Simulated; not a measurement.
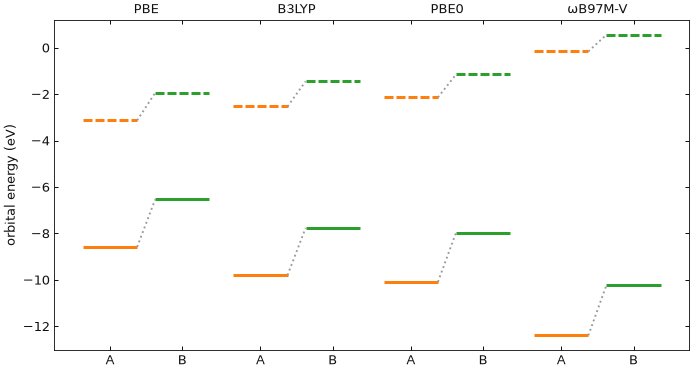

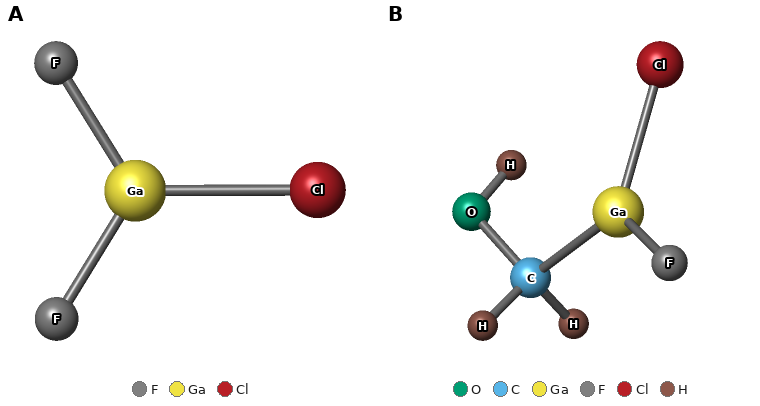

One change: A, GaClF₂ (SMILES [F][Ga]([F])[Cl]), becomes B, CH₃ClFGaO (SMILES O[CH2][Ga]([F])[Cl]). F on Ga is replaced by CH₃O (bound through C). HOMO (solid) and LUMO (dashed) computed in def2-TZVPP at PBE0-D4/def2-TZVP geometries, both minima by their frequencies, gas phase. Empty levels above zero depend strongly on the basis.

### What does the change do to HOMO and LUMO?

PBE: the HOMO rises by 2.04 eV, the LUMO rises by 1.19 eV, and the separation goes from 5.45 to 4.59 eV. B3LYP: the HOMO rises by 2.03 eV, the LUMO rises by 1.08 eV, and the separation goes from 7.27 to 6.32 eV. PBE0: the HOMO rises by 2.12 eV, the LUMO rises by 0.99 eV, and the separation goes from 7.95 to 6.82 eV. ωB97M-V: the HOMO rises by 2.16 eV, the LUMO rises by 0.72 eV, and the separation goes from 12.23 to 10.79 eV.

### Do the functionals agree on the effect?

They agree on the direction for both levels; the HOMO shift lies between 2.03 and 2.16 eV and the LUMO shift between 0.72 and 1.19 eV, while the separations themselves differ by up to 6.8 eV between functionals.

Known limits of this run: one conformer of each flexible molecule.
